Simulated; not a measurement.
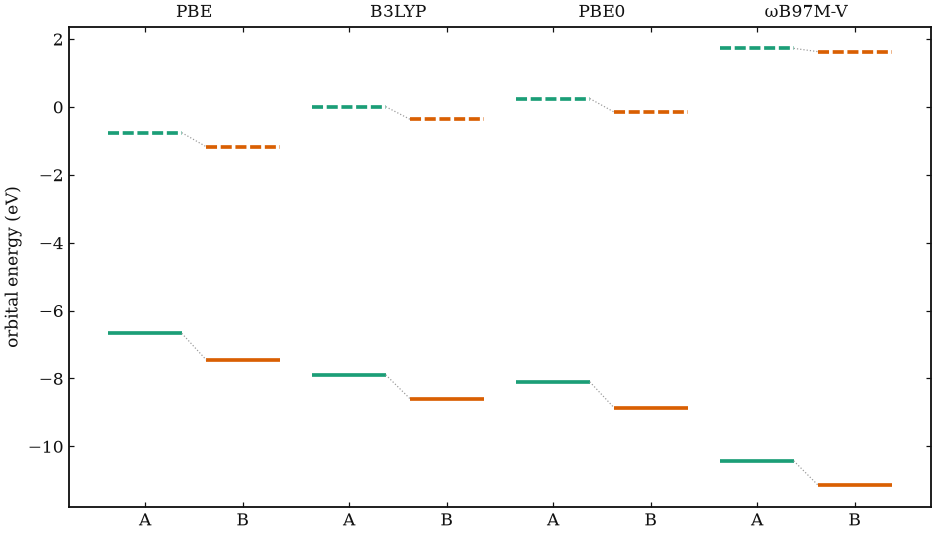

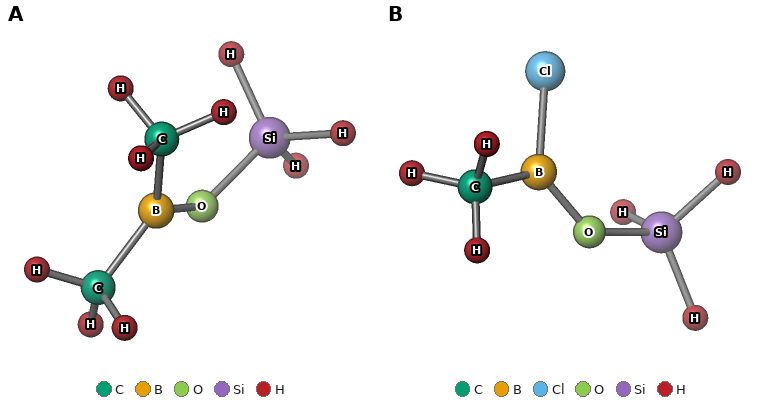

One change: A, C₂H₉BOSi (SMILES CB(C)O[SiH3]), becomes B, CH₆BClOSi (SMILES CB(Cl)O[SiH3]). CH₃ on B is replaced by Cl. HOMO (solid) and LUMO (dashed) computed in def2-TZVPP at PBE0-D4/def2-TZVP geometries, both minima by their frequencies, gas phase. Empty levels above zero depend strongly on the basis.

Question: What does the change do to HOMO and LUMO?

Answer: PBE: the HOMO falls by 0.78 eV, the LUMO falls by 0.41 eV, and the separation goes from 5.91 to 6.28 eV. B3LYP: the HOMO falls by 0.71 eV, the LUMO falls by 0.38 eV, and the separation goes from 7.90 to 8.24 eV. PBE0: the HOMO falls by 0.77 eV, the LUMO falls by 0.40 eV, and the separation goes from 8.35 to 8.71 eV. ωB97M-V: the HOMO falls by 0.72 eV, the LUMO falls by 0.10 eV, and the separation goes from 12.15 to 12.78 eV.

Question: Do the functionals agree on the effect?

Answer: They agree on the direction for both levels; the HOMO shift lies between −0.78 and −0.71 eV and the LUMO shift between −0.41 and −0.10 eV, while the separations themselves differ by up to 6.5 eV between functionals.

Known limits of this run: one conformer of each flexible molecule.
